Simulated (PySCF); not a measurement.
BF (charge +1, doublet)

```xyz
2

B     0.0000    0.0000   -0.7686
F     0.0000    0.0000    0.4454
```

All numbers below come from PBE0/cc-pVTZ(-PP), non-relativistic Hamiltonian with scalar-relativistic core potentials where named, at a bond length of 1.214 Å in PySCF.

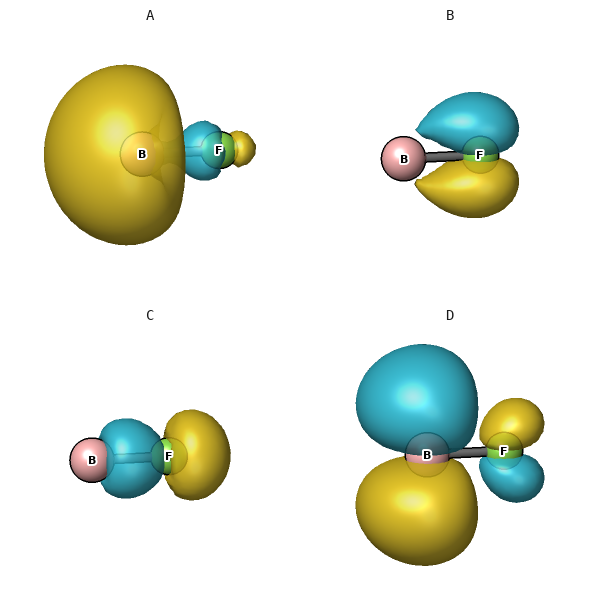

Figure 1. Four frontier β-spin orbitals, each drawn at the value that holds 80 % of its norm (yellow and cyan are the two phases), in no order; of a degenerate pair one member is drawn.

> Name the orbitals and rank them from lowest to highest energy.

Orbital C: σ, occupied in this spin, −26.28 eV; mainly on F (85 %).
Orbital B: π, occupied in this spin, −23.97 eV; mainly on F (85 %).
Orbital A: σ, empty in this spin, −13.28 eV; mainly on B (95 %).
Orbital D: π, empty in this spin, −8.72 eV; mainly on B (95 %).

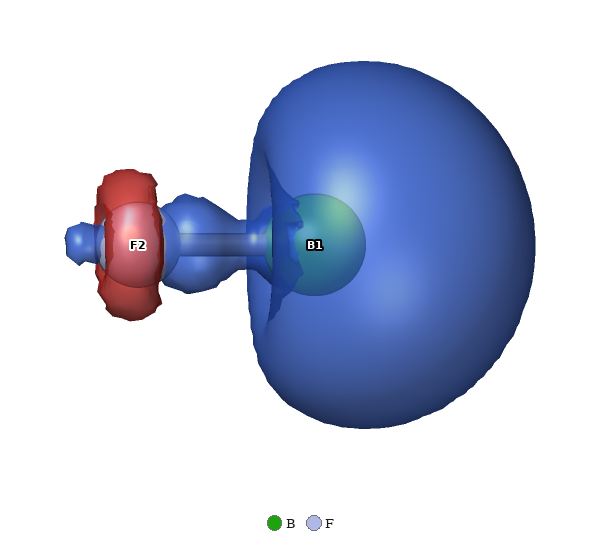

Figure 2. Isosurfaces of the spin density at +0.03 (blue) and −0.03 e/Å³ (red), seen from one side.

> Where is the unpaired spin?

The unpaired spin (1 electron) lies mostly on B1 (about 1.0), in electrons by Hirshfeld's partition.

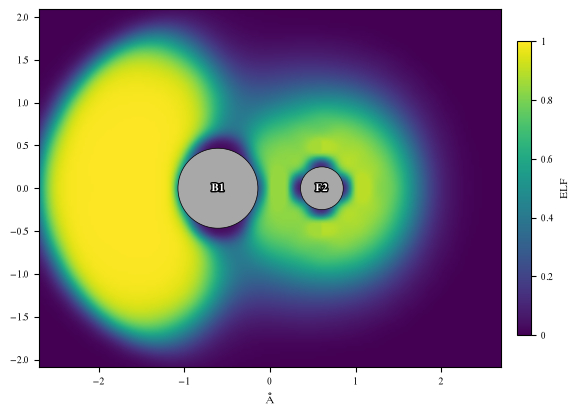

Figure 3. Electron localisation function on a plane that holds the molecular axis. Grey discs cover the atomic cores.

> What do the fields say about this system?

- Atoms in the plane: B and F.
- B–F (1.21 Å): the ELF peaks at about 0.85 between the atoms; a short, strongly polar bond.
- The ELF also peaks beside F2 and B1, away from the bonds: non-bonding electrons, paired or unpaired.
